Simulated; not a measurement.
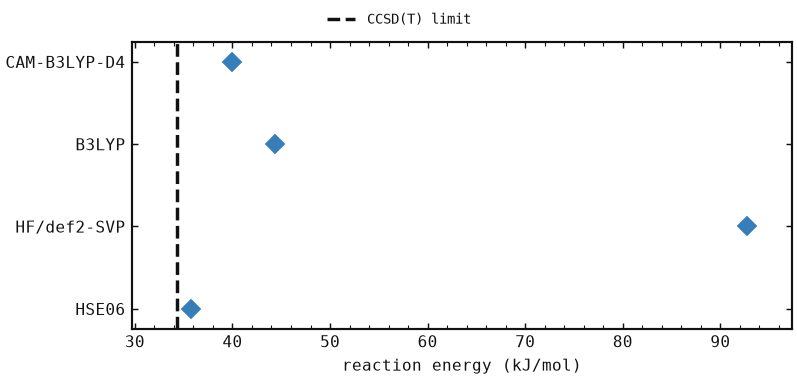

Electronic reaction energy of BSnSi₂H₉ ([BH2][SnH2][SiH2][SiH3]) + C₃H₇Cl (CCCCl) → CH₆BClSn ([BH2][SnH2][CH2]Cl) + C₂H₁₀Si₂ (CC[SiH2][SiH3]) (SMILES in brackets) at several levels (functionals in def2-TZVPP unless a basis is named), isolated molecules at PBE0-D4 triple-zeta geometries, minima by their frequencies, no zero-point or thermal terms. The line is frozen-core CCSD(T) at the basis limit (MP2 extrapolated from triple and quadruple zeta, plus CCSD(T) less MP2 in a smaller set). No dispersion term is added to B3LYP and HSE06. The distance of HF/def2-SVP to the limit includes basis error. Core potentials past Kr.

Which level comes closest to the line (CCSD(T) limit), and which misses most?

Answer. Closest HSE06 (35.8 kJ/mol), against 34.3 kJ/mol; farthest HF/def2-SVP (92.7 kJ/mol).

Give the values.

Answer.
```
        level  kJ/mol  less CCSD(T) limit
 CAM-B3LYP-D4    39.9                 5.6
        B3LYP    44.3                10.0
  HF/def2-SVP    92.7                58.3
        HSE06    35.8                 1.4
CCSD(T) limit    34.3                 0.0
```

Note: outer-core shells are correlated without core-valence functions, which makes the correlated values less sure; spin-orbit coupling is left out, and with Sn it can shift these values; one conformer of each flexible molecule.
